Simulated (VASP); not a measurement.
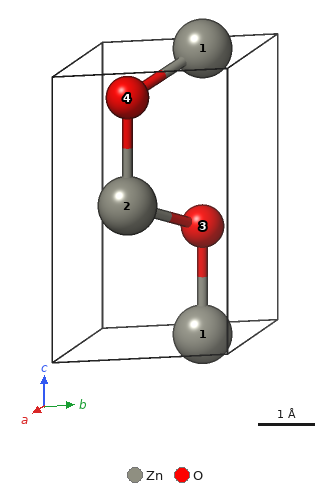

Fig. 1: The input geometry (ball-and-stick view of the cell of the calculation, seen slightly off an axis; atoms are numbered from 1 in the order of the input). Near neighbours in the crystal (not all of them lie inside the picture): Zn has 4 O at 1.97 to 1.98 Å; O has 4 Zn at 1.97 to 1.98 Å.

## Potential calculation of ZnO

System: ZnO (P6₃mc, 4 atoms in the cell).
Method: Kohn-Sham DFT of a periodic cell, PBEsol, VASP PAW PBE potentials, recommended, no spin polarisation (VASP 6.6.1).

The structure was built on a prototype by a generator; it need not be a known phase.

## INCAR
```
SYSTEM = ZnO
  PREC = Accurate
  ENCUT = 520
  EDIFF = 1E-6
  ISMEAR = 0
  SIGMA = 0.02
  LREAL = .FALSE.
  LASPH = .TRUE.
  NELM = 100
  ALGO = Fast
  ISIF = 2
  LWAVE = .FALSE.
  LCHARG = .TRUE.
  GGA = PS
  LVHAR = .TRUE.
```

## KPOINTS
```
Automatic mesh
0
G
  10 10 6
  0 0 0
```

## POSCAR
```
ZnO                                     
1.0
    3.2341705854     -0.0000000000     -0.0000000000
   -1.6170852927      2.8008738889      0.0000000000
    0.0000000000     -0.0000000000      5.2301647585
  Zn              O             
     2     2
Direct
     0.3333333300000021    0.6666666699999979    0.9993288440458886
     0.6666666699999979    0.3333333300000021    0.4993288440458886
     0.3333333300000021    0.6666666699999979    0.3776711559541139
     0.6666666699999979    0.3333333300000021    0.8776711559541138
```

Machine: 1 thread of Intel Xeon (Granite Rapids), 64 GiB of memory available, shared host.

Launched with:
```bash
cat potpaw_PBE.64/Zn/POTCAR potpaw_PBE.64/O/POTCAR > POTCAR
mpirun -np 1 vasp_std > vasp.out
```

## OSZICAR
```
N       E                     dE             d eps       ncg     rms          rms(c)
DAV:   1     0.282597329873E+03    0.28260E+03   -0.18829E+04  2480   0.238E+03
DAV:   2     0.804023777404E+01   -0.27456E+03   -0.26425E+03  2638   0.438E+02
DAV:   3    -0.216339517158E+02   -0.29674E+02   -0.29463E+02  2866   0.154E+02
DAV:   4    -0.222076311614E+02   -0.57368E+00   -0.57319E+00  2764   0.228E+01
DAV:   5    -0.222119325380E+02   -0.43014E-02   -0.43012E-02  2830   0.190E+00    0.141E+01
RMM:   6    -0.194251721290E+02    0.27868E+01   -0.10452E+01  2637   0.216E+01    0.109E+01
RMM:   7    -0.194486600089E+02   -0.23488E-01   -0.14898E+00  2846   0.119E+01    0.443E+00
RMM:   8    -0.194153610880E+02    0.33299E-01   -0.21229E-01  2757   0.404E+00    0.267E+00
RMM:   9    -0.194130230876E+02    0.23380E-02   -0.75374E-02  2773   0.300E+00    0.335E-01
RMM:  10    -0.194113699740E+02    0.16531E-02   -0.26502E-02  2849   0.918E-01    0.129E-01
RMM:  11    -0.194118598081E+02   -0.48983E-03   -0.48644E-03  2835   0.674E-01    0.121E-01
RMM:  12    -0.194117256834E+02    0.13412E-03   -0.15036E-03  2887   0.255E-01    0.472E-02
RMM:  13    -0.194117554902E+02   -0.29807E-04   -0.53776E-04  2894   0.114E-01    0.470E-02
RMM:  14    -0.194117533923E+02    0.20979E-05   -0.49262E-05  2793   0.498E-02    0.255E-02
RMM:  15    -0.194117448503E+02    0.85421E-05   -0.35666E-05  2744   0.471E-02    0.507E-03
RMM:  16    -0.194117450949E+02   -0.24467E-06   -0.33385E-06  1968   0.172E-02
   1 F= -.19411745E+02 E0= -.19411745E+02  d E =-.858604E-20
```

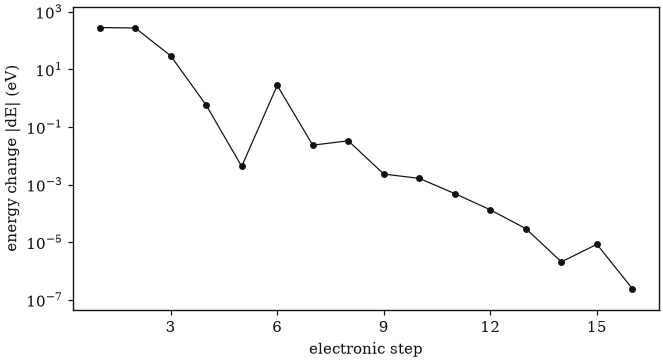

Fig. 2: Convergence of the self-consistent field: energy change |dE| against the electronic step. It takes 16 electronic steps. The density is held fixed in the first few steps, and dE rises again when its update begins.

## Parts of OUTCAR
```
SYSTEM = ZnO
   PREC = Accurate
   ENCUT = 520
   EDIFF = 1E-6
   ISMEAR = 0
   LREAL = .FALSE.
   LASPH = .TRUE.
   NELM = 100
   ISIF = 2
   GGA = PS

 ion  position               nearest neighbor table
   1  0.333  0.667  0.999-   4 1.97   4 1.97   4 1.97   3 1.98
   2  0.667  0.333  0.499-   3 1.97   3 1.97   3 1.97   4 1.98
   3  0.333  0.667  0.378-   2 1.97   2 1.97   2 1.97   1 1.98
   4  0.667  0.333  0.878-   1 1.97   1 1.97   1 1.97   2 1.98

  LATTYP: Found a hexagonal cell.
 ALAT       =     3.2341705854
 C/A-ratio  =     1.6171579762

  Lattice vectors:

 A1 = (   3.2341705854,   0.0000000000,   0.0000000000)
 A2 = (  -1.6170852927,   2.8008738889,   0.0000000000)
 A3 = (   0.0000000000,   0.0000000000,   5.2301647585)

Analysis of symmetry for initial positions (statically):
=====================================================================
 Subroutine PRICEL returns:
 Original cell was already a primitive cell.

 Routine SETGRP: Setting up the symmetry group for a
 hexagonal supercell.

 Subroutine GETGRP returns: Found 12 space group operations
 (whereof  6 operations were pure point group operations)
 out of a pool of 24 trial point group operations.

The static configuration has the point symmetry C_3v.
 The point group associated with its full space group is C_6v.

Analysis of symmetry for dynamics (positions and initial velocities):
=====================================================================
 Subroutine PRICEL returns:
 Original cell was already a primitive cell.

 Routine SETGRP: Setting up the symmetry group for a
 hexagonal supercell.

 Subroutine GETGRP returns: Found 12 space group operations
 (whereof  6 operations were pure point group operations)
 out of a pool of 24 trial point group operations.

The dynamic configuration has the point symmetry C_3v.
 The point group associated with its full space group is C_6v.

 Subroutine INISYM returns: Found 12 space group operations
 (whereof  6 operations are pure point group operations),
 and found     1 'primitive' translations

----------------------------------------------------------------------------------------

                                     Primitive cell

  volume of cell :      47.3775

  direct lattice vectors                    reciprocal lattice vectors
     3.234170585  0.000000000  0.000000000     0.309198285  0.178515713  0.000000000
    -1.617085293  2.800873889  0.000000000     0.000000000  0.357031426  0.000000000
     0.000000000  0.000000000  5.230164758     0.000000000  0.000000000  0.191198566

  length of vectors
     3.234170585  3.234170587  5.230164758     0.357031427  0.357031426  0.191198566

  position of ions in fractional coordinates (direct lattice)
     0.333333330  0.666666670  0.999328844
     0.666666670  0.333333330  0.499328844
     0.333333330  0.666666670  0.377671156
     0.666666670  0.333333330  0.877671156

  ion indices of the primitive-cell ions
   primitive index   ion index
                 1           1
                 2           2
                 3           3
                 4           4

----------------------------------------------------------------------------------------

 KPOINTS: Automatic mesh

Automatic generation of k-mesh.
 Grid dimensions read from file:
 generate k-points for:   10   10    6

 Generating k-lattice:

  Cartesian coordinates                     Fractional coordinates (reciprocal lattice)
     0.030919829  0.017851571  0.000000000     0.100000000  0.000000000  0.000000000
     0.000000000  0.035703143  0.000000000     0.000000000  0.100000000  0.000000000
     0.000000000  0.000000000  0.031866428     0.000000000  0.000000000  0.166666667

  Length of vectors
     0.035703143  0.035703143  0.031866428

  Shift w.r.t. Gamma in fractional coordinates (k-lattice)
     0.000000000  0.000000000  0.000000000

 Subroutine IBZKPT returns following result:
 ===========================================

 Found     56 irreducible k-points:

 Following reciprocal coordinates:
            Coordinates               Weight
  0.000000  0.000000  0.000000      1.000000
  0.100000 -0.000000  0.000000      6.000000
  0.200000 -0.000000  0.000000      6.000000
  0.300000 -0.000000  0.000000      6.000000
  0.400000 -0.000000  0.000000      6.000000
  0.500000 -0.000000  0.000000      3.000000
  0.100000  0.100000  0.000000      6.000000
  0.200000  0.100000  0.000000     12.000000
  0.300000  0.100000  0.000000     12.000000
  0.400000  0.100000  0.000000     12.000000
  0.200000  0.200000  0.000000      6.000000
  0.300000  0.200000  0.000000     12.000000
  0.400000  0.200000  0.000000      6.000000
  0.300000  0.300000  0.000000      6.000000
  0.000000  0.000000  0.166667      2.000000
  0.100000 -0.000000  0.166667     12.000000
  0.200000 -0.000000  0.166667     12.000000
  0.300000 -0.000000  0.166667     12.000000
  0.400000 -0.000000  0.166667     12.000000
  0.500000 -0.000000  0.166667      6.000000
  0.100000  0.100000  0.166667     12.000000
  0.200000  0.100000  0.166667     24.000000
  0.300000  0.100000  0.166667     24.000000
  0.400000  0.100000  0.166667     24.000000
 [... further k-points ...]
   k-points           NKPTS =     56   k-points in BZ     NKDIM =     56   number of bands    NBANDS=     22
   number of dos      NEDOS =    301   number of ions     NIONS =      4
   total plane-waves  NPLWV =  23040
   dimension x,y,z NGX =    24 NGY =   24 NGZ =   40
   dimension x,y,z NGXF=    48 NGYF=   48 NGZF=   80
   ions per type =               2   2
   NGX,Y,Z   is equivalent  to a cutoff of  12.34, 12.34, 12.71 a.u.
   NGXF,Y,Z  is equivalent  to a cutoff of  24.67, 24.67, 25.43 a.u.
 SYSTEM =  ZnO
   PREC   = accura    normal or accurate (medium, high low for compatibility)
   ISTART =      0    job   : 0-new  1-cont  2-samecut
   ICHARG =      2    charge: 1-file 2-atom 10-const
   ISPIN  =      1    spin polarized calculation?
   LNONCOLLINEAR =      F non collinear calculations
   LSORBIT =      F    spin-orbit coupling
   LASPH  =      T    aspherical Exc in radial PAW
   ENCUT  =  520.0 eV  38.22 Ry    6.18 a.u.   6.01  6.01  9.72*2*pi/ulx,y,z
   NELM   =    100;   NELMIN=  2; NELMDL= -5     # of ELM steps
   EDIFF  = 0.1E-05   stopping-criterion for ELM
   LREAL  =      F    real-space projection
   EDIFFG = 0.1E-04   stopping-criterion for IOM
   NSW    =      0    number of steps for IOM
   IBRION =     -1    ionic relax: 0-MD 1-quasi-New 2-CG
   NFREE  =      0    steps in history (QN), initial steepest desc. (CG)
   ISIF   =      2    stress and relaxation
   ISYM   =      2    0-nonsym 1-usesym 2-fastsym
   POTIM  = 0.5000    time-step for ionic-motion
   TEBEG  =    0.0;   TEEND  =   0.0 temperature during run
   PSTRESS=    0.0 pullay stress
   NELECT =      36.0000    total number of electrons
   NUPDOWN=      -1.0000    fix difference up-down
   EMIN   =  10.00;   EMAX   =-10.00  energy-range for DOS
   EFERMI =   0.00;   METHOD = LEGACY
   ISMEAR =     0;   SIGMA  =   0.02  broadening in eV -4-tet -1-fermi 0-gaus
   EFERMI_NEDOS =   21; number of points for ismear=-14 and -15
   IALGO  =     68    algorithm
   IMIX   =      4    mixing-type and parameters
     AMIX     =   0.40;   BMIX     =  1.00
     AMIX_MAG =   1.60;   BMIX_MAG =  1.00
  volume/ion in A,a.u.               =      11.84        79.93
  Fermi-wavevector in a.u.,A,eV,Ry     =   1.493889  2.823041 30.364188  2.231705
  Thomas-Fermi vector in A             =   2.606232
   LORBIT       =      0    0 simple, 1 ext, 2 COOP (PROOUT), +10 PAW based schemes
   GGA     = PS    functional components
   LHFCALC =     F    Hartree Fock is set to
   AEXX    =    0.0000 exact exchange contribution
   IVDW    =     0    specifies the selected vdW correction
   LEPSILON=     F    determine dielectric tensor
   LRPA    =     F    only Hartree local field effects (RPA)
 non-spin polarized calculation
 RMM-DIIS sequential band-by-band and
 Gauss-broadening in eV      SIGMA  =   0.02
  energy-cutoff  :      520.00
  volume of cell :       47.38
 maximum number of plane-waves:      1300
   NGX = 13   NGY = 13   NGZ = 19

 number of electron      36.0000019 magnetization

 Free energy of the ion-electron system (eV)
  ---------------------------------------------------
  ext. energy  EPLUGINS =         0.00000000
  ---------------------------------------------------
  free energy    TOTEN  =       -19.41174509 eV

  energy without entropy =      -19.41174509  energy(sigma->0) =      -19.41174509

 E-fermi :   1.2167     XC(G=0): -11.2112     alpha+bet : -7.9402

 val. band max:        1.0967049999   @ k =   0.0000   0.0000   0.0000
 cond. band min:       1.7764434044   @ k =   0.0000   0.0000   0.0000
 fundamental gap:      0.6797384045
 Fermi energy:         1.2167306646

 k-point     1 :       0.0000    0.0000    0.0000
  band No.  band energies     occupation
      1     -16.9882      2.00000
      2     -16.2437      2.00000
      3      -4.6780      2.00000
      4      -4.6427      2.00000
      5      -4.6427      2.00000
      6      -4.6088      2.00000
      7      -4.4463      2.00000
      8      -4.4463      2.00000
      9      -3.4287      2.00000
     10      -3.4287      2.00000
     11      -3.2130      2.00000
     12      -3.2130      2.00000
     13      -2.9409      2.00000
     14       0.2894      2.00000
     15       0.2894      2.00000
     16       1.0044      2.00000
     17       1.0967      2.00000
     18       1.0967      2.00000
     19       1.7764      0.00000
     20       6.2394      0.00000
     21       9.1641      0.00000
     22      13.9183      0.00000

 k-point     2 :       0.1000   -0.0000    0.0000
  band No.  band energies     occupation
      1     -16.9312      2.00000
      2     -16.2181      2.00000
      3      -4.7163      2.00000
      4      -4.6108      2.00000
      5      -4.5908      2.00000
      6      -4.5723      2.00000
      7      -4.4500      2.00000
      8      -4.4008      2.00000
      9      -3.4532      2.00000
     10      -3.4319      2.00000
     11      -3.2079      2.00000
     12      -3.1747      2.00000
     13      -2.9530      2.00000
     14      -0.0824      2.00000
     15       0.1539      2.00000
     16       0.4643      2.00000
     17       0.9377      2.00000
     18       1.0244      2.00000
     19       2.5421      0.00000
     20       6.6625      0.00000
     21       9.1571      0.00000
     22      12.8870      0.00000

 k-point     3 :       0.2000   -0.0000    0.0000
  band No.  band energies     occupation
      1     -16.7752      2.00000
      2     -16.1535      2.00000
      3      -4.8619      2.00000
      4      -4.5508      2.00000
      5      -4.5321      2.00000
      6      -4.4521      2.00000
      7      -4.2932      2.00000
      8      -4.2725      2.00000
      9      -3.5154      2.00000
     10      -3.4242      2.00000
     11      -3.1969      2.00000
     12      -3.0829      2.00000
     13      -2.9614      2.00000
     14      -0.9588      2.00000
     15      -0.2765      2.00000
     16      -0.1995      2.00000
     17       0.7297      2.00000
     18       0.8266      2.00000
     19       3.6689      0.00000
     20       7.6084      0.00000
     21       9.1241      0.00000
     22      11.3122      0.00000

 k-point     4 :       0.3000   -0.0000    0.0000
  band No.  band energies     occupation
      1     -16.5644      2.00000
      2     -16.0837      2.00000
      3      -4.9739      2.00000
      4      -4.5986      2.00000
      5      -4.4509      2.00000
      6      -4.3019      2.00000
      7      -4.0887      2.00000
      8      -3.9932      2.00000
      9      -3.5539      2.00000
     10      -3.3762      2.00000
     11      -3.1842      2.00000
     12      -3.0726      2.00000
     13      -2.8233      2.00000
     14      -1.8694      2.00000
     15      -0.9745      2.00000
     16      -0.6475      2.00000
     17       0.3852      2.00000
     18       0.5659      2.00000
     19       4.8731      0.00000
     20       8.4105      0.00000
     21       9.0107      0.00000
     22      10.0781      0.00000

 k-point     5 :       0.4000   -0.0000    0.0000
  band No.  band energies     occupation
      1     -16.3666      2.00000
      2     -16.0474      2.00000
      3      -4.9703      2.00000
      4      -4.6683      2.00000
      5      -4.4025      2.00000
      6      -4.1273      2.00000
      7      -3.9412      2.00000
      8      -3.9125      2.00000
      9      -3.4390      2.00000
     10      -3.2951      2.00000
     11      -3.1700      2.00000
     12      -2.9775      2.00000
     13      -2.8347      2.00000
     14      -2.3428      2.00000
     15      -1.5588      2.00000
     16      -1.0377      2.00000
     17      -0.0176      2.00000
     18       0.3405      2.00000
     19       6.0427      0.00000
     20       8.4532      0.00000
     21       8.5576      0.00000
     22       9.6185      0.00000

 [... the levels of 18 k-points are left out ...]

 k-point    24 :       0.4000    0.1000    0.1667
  band No.  band energies     occupation
      1     -16.2614      2.00000
      2     -16.0588      2.00000
      3      -4.9208      2.00000
      4      -4.7362      2.00000
      5      -4.3908      2.00000
      6      -4.1191      2.00000
      7      -3.9910      2.00000
      8      -3.8873      2.00000
      9      -3.3758      2.00000
     10      -3.2864      2.00000
     11      -3.1605      2.00000
     12      -3.0275      2.00000
     13      -2.7593      2.00000
     14      -2.3447      2.00000
     15      -1.5733      2.00000
     16      -1.1772      2.00000
     17      -0.1801      2.00000
     18       0.0390      2.00000
     19       6.6948      0.00000
     20       7.9990      0.00000
     21       8.8614      0.00000
     22       9.6519      0.00000

 [... further k-points ...]

------------------------ aborting loop because EDIFF is reached ----------------------------------------

  FORCE on cell =-STRESS in cart. coord.  units (eV):
  Direction    XX          YY          ZZ          XY          YZ          ZX
  --------------------------------------------------------------------------------------
  -------------------------------------------------------------------------------------
  Total        0.0452663      0.0452663      0.0123200      0.0000000      0.0000000      0.0000000
  in kB        1.5307837      1.5307837      0.4166273      0.0000000      0.0000000      0.0000000
  external PRESSURE =       1.1593982 kB  Pullay stress =       0.0000000 kB

 VOLUME and BASIS-vectors are now :
 -----------------------------------------------------------------------------
  energy-cutoff  :      520.00
  volume of cell :       47.38
      direct lattice vectors                 reciprocal lattice vectors
     3.234170585  0.000000000  0.000000000     0.309198285  0.178515713  0.000000000
    -1.617085293  2.800873889  0.000000000     0.000000000  0.357031426  0.000000000
     0.000000000  0.000000000  5.230164758     0.000000000  0.000000000  0.191198566

 POSITION                                       TOTAL-FORCE (eV/Angst)
 -----------------------------------------------------------------------------------
     -0.00000      1.86725      5.22665         0.000000     -0.000000     -0.004224
      1.61709      0.93362      2.61157        -0.000000      0.000000     -0.004224
     -0.00000      1.86725      1.97528         0.000000     -0.000000      0.004224
      1.61709      0.93362      4.59036        -0.000000      0.000000      0.004224
 -----------------------------------------------------------------------------------
    total drift:                               -0.000015      0.000010     -0.001788

  FREE ENERGIE OF THE ION-ELECTRON SYSTEM (eV)
  ---------------------------------------------------
  free  energy   TOTEN  =       -19.4117450949 eV

  energy  without entropy=      -19.4117450949  energy(sigma->0) =      -19.41174509
```

## CONTCAR
```
ZnO
   1.00000000000000
     3.2341705853999998    0.0000000000000000    0.0000000000000000
    -1.6170852926999999    2.8008738889000000    0.0000000000000000
     0.0000000000000000    0.0000000000000000    5.2301647585000000
  Zn              O
     2     2
Direct
     0.3333333300000021    0.6666666699999979    0.9993288440458912
     0.6666666699999979    0.3333333300000021    0.4993288440458912
     0.3333333300000021    0.6666666699999979    0.3776711559541113
     0.6666666699999979    0.3333333300000021    0.8776711559541113

  0.00000000E+00  0.00000000E+00  0.00000000E+00
  0.00000000E+00  0.00000000E+00  0.00000000E+00
  0.00000000E+00  0.00000000E+00  0.00000000E+00
  0.00000000E+00  0.00000000E+00  0.00000000E+00
```

## Summary

- outcome: converged
- space group (tolerance 0.01 Å): P6₃mc (186)
- electrons treated: 36
- free energy: −19.4117 eV
- Fermi energy of the self-consistent step: 1.217 eV
- gap on the k-point mesh: 0.68 eV
- pressure: 0.12 GPa
- largest force (length of the vector): 0.004 eV/Å
- wall time: 21 s
- peak memory: 0.18 GiB
